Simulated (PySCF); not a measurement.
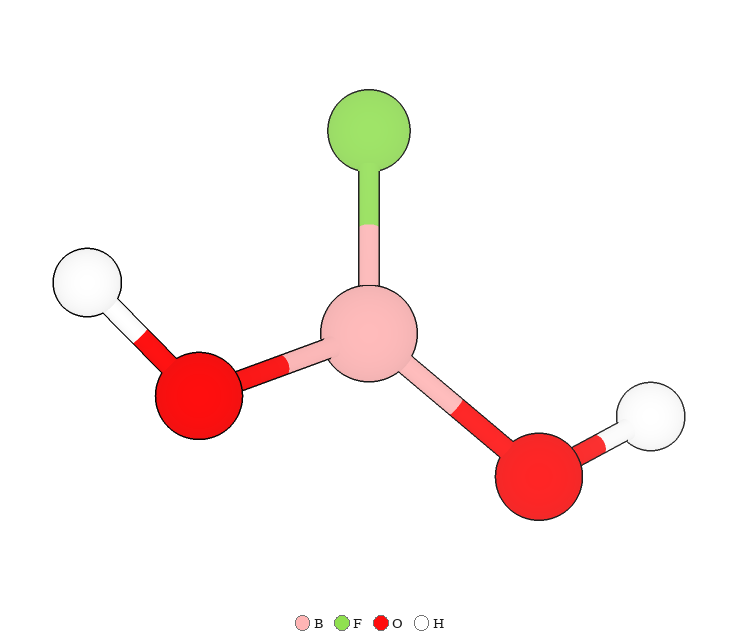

The picture comes from a calculation with PySCF.

A ball-and-stick model of a molecule. Every bond is drawn as one stick, whatever its order.

Describe the molecule.

Formula BFH2O2. All atoms lie on one plane. Coordination: 1 B trigonal planar; 2 O bent.

The PBE0-D4/def2-TZVP relaxation behind this (6 atoms in its input) needed 51 s on 4 threads of Intel Xeon at 2.5 GHz. The host was shared with other jobs.
